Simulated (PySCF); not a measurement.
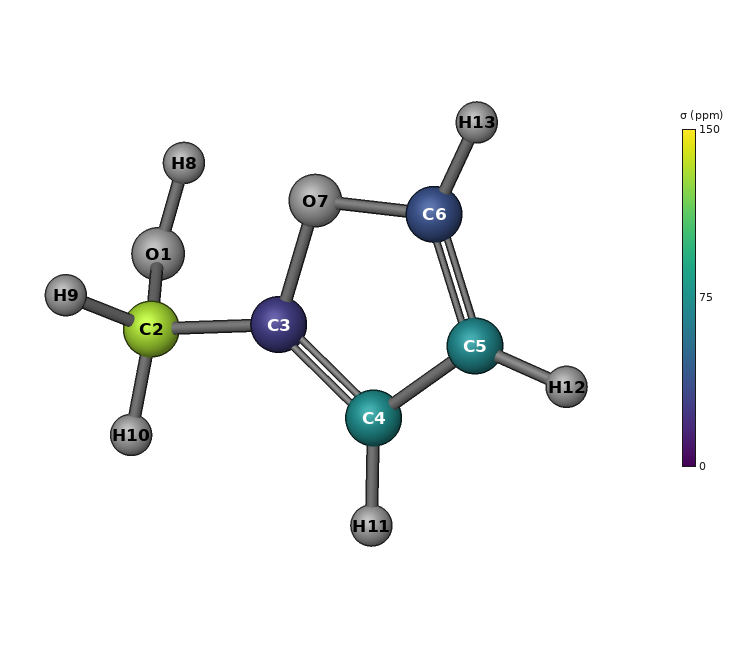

Atoms are coloured by their isotropic NMR shieldings (C only, the others grey). The geometry was computed by an optimisation with PBE0-D3(BJ)/def2-SVP. No frequency run is at hand to confirm it as a minimum. Properties computed with GIAO PBE0/pcSseg-0 NMR shielding, non-relativistic, gas phase (PySCF 2.14.0).

Which C atom is the most shielded (lowest chemical shift)?

C2 (130.5 ppm).

Which C atom is the least shielded (highest chemical shift)?

C3 (27.0 ppm).

How wide is the range of C shifts?

103.5 ppm.

Give the isotropic NMR shieldings of the C atoms atom by atom.

```csv
atom,σ (ppm)
C2,130.5
C3,27.0
C4,73.7
C5,70.7
C6,37.9
```

Time and hardware: the PBE0/pcSseg-0 NMR shielding run behind this (13 atoms in its input) needed 5.2 s of wall time on one thread (processor not recorded).
